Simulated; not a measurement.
## Single-point calculation of C$_{12}$H$_{26}$Se

The run: single-point calculation of C$_{12}$H$_{26}$Se, SMILES CCCCCCCCCCCC[SeH]. Method and program: RKS B97/def2-TZVPPP.

The geometry comes from this level: PBE-D4/def2-SVP.

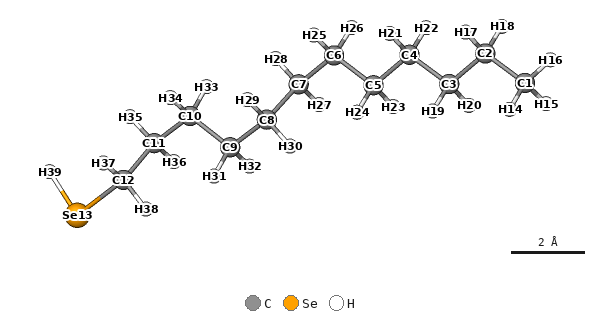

Fig. 1: The structure (ball-and-stick view, seen at a tilt; atoms are numbered from 1 in the order of the input). Bond lengths as drawn: C–C 1.53 to 1.54 Å, C–H 1.11 Å, C–Se 1.98 Å and H–Se 1.49 Å.

The input:
```yaml
crystal:
  periodic: [false, false, false]
  atoms:
    - {symbol: C, position_ang: [-6.759942, 0.086517, -0.987362]}
    - {symbol: C, position_ang: [-5.683853, 0.330267, 0.071373]}
    - {symbol: C, position_ang: [-4.279020, -0.087454, -0.374384]}
    - {symbol: C, position_ang: [-3.196482, 0.149764, 0.681557]}
    - {symbol: C, position_ang: [-1.792032, -0.272715, 0.241499]}
    - {symbol: C, position_ang: [-0.720707, -0.037635, 1.311881]}
    - {symbol: C, position_ang: [0.690462, -0.511410, 0.937947]}
    - {symbol: C, position_ang: [1.334274, 0.250336, -0.227668]}
    - {symbol: C, position_ang: [2.764741, -0.192119, -0.570070]}
    - {symbol: C, position_ang: [3.806697, 0.132837, 0.507798]}
    - {symbol: C, position_ang: [5.233732, -0.343510, 0.189705]}
    - {symbol: C, position_ang: [5.869798, 0.366140, -1.003931]}
    - {symbol: Se, position_ang: [7.703732, -0.238551, -1.429667]}
    - {symbol: H, position_ang: [-6.544140, 0.649696, -1.919662]}
    - {symbol: H, position_ang: [-6.821076, -0.987935, -1.260780]}
    - {symbol: H, position_ang: [-7.763897, 0.398181, -0.634554]}
    - {symbol: H, position_ang: [-5.671297, 1.407389, 0.352065]}
    - {symbol: H, position_ang: [-5.946392, -0.216224, 1.004952]}
    - {symbol: H, position_ang: [-4.011020, 0.460024, -1.307029]}
    - {symbol: H, position_ang: [-4.288378, -1.165324, -0.656275]}
    - {symbol: H, position_ang: [-3.184700, 1.228138, 0.960760]}
    - {symbol: H, position_ang: [-3.468033, -0.394211, 1.615096]}
    - {symbol: H, position_ang: [-1.801314, -1.351930, -0.035557]}
    - {symbol: H, position_ang: [-1.526761, 0.272570, -0.691397]}
    - {symbol: H, position_ang: [-0.687821, 1.047020, 1.564372]}
    - {symbol: H, position_ang: [-1.035874, -0.550738, 2.247370]}
    - {symbol: H, position_ang: [0.661077, -1.597222, 0.689246]}
    - {symbol: H, position_ang: [1.338165, -0.427738, 1.837046]}
    - {symbol: H, position_ang: [1.333526, 1.340403, 0.004318]}
    - {symbol: H, position_ang: [0.702428, 0.137379, -1.134516]}
    - {symbol: H, position_ang: [3.061884, 0.286651, -1.528188]}
    - {symbol: H, position_ang: [2.773600, -1.288877, -0.766586]}
    - {symbol: H, position_ang: [3.499556, -0.326511, 1.471520]}
    - {symbol: H, position_ang: [3.814615, 1.232202, 0.688861]}
    - {symbol: H, position_ang: [5.875652, -0.186039, 1.083283]}
    - {symbol: H, position_ang: [5.235391, -1.439891, 0.005210]}
    - {symbol: H, position_ang: [5.890689, 1.465864, -0.862419]}
    - {symbol: H, position_ang: [5.315232, 0.170145, -1.944050]}
    - {symbol: H, position_ang: [8.277480, 0.204512, -0.131764]}
basis:
  gaussian: {orbitals: def2-TZVPPP, fitting: {mean_field: def2-universal-jkfit}}
hamiltonian: {xc: {name: B97}}
scf: {lower_state_search: off}
```

Hardware: 2 CPU threads, shared host.

Run as:
```bash
dft run in.yaml --threads 2 --pin off --events-out ev --progress --plain --max-ram 22528MiB --backend cuda --devices 0, --max-vram 18GiB
```

What the program printed:
```
Error: [file] can't be read: No such file or directory (os error 2)
```

What the run reported:

| quantity | value |
| --- | --- |
| outcome | refused by the program |

A setting was made wrong on purpose: basis. The program refused the input: “[file] can't be read: No such file or directory (os error 2)”

Run time: the run behind this (39 atoms in its input) lasted 0.05 s of wall time on one NVIDIA H100 GPU, with 2 threads of AMD EPYC 7R13. The machine and GPU were shared, so the time is rough. The program was a development build.
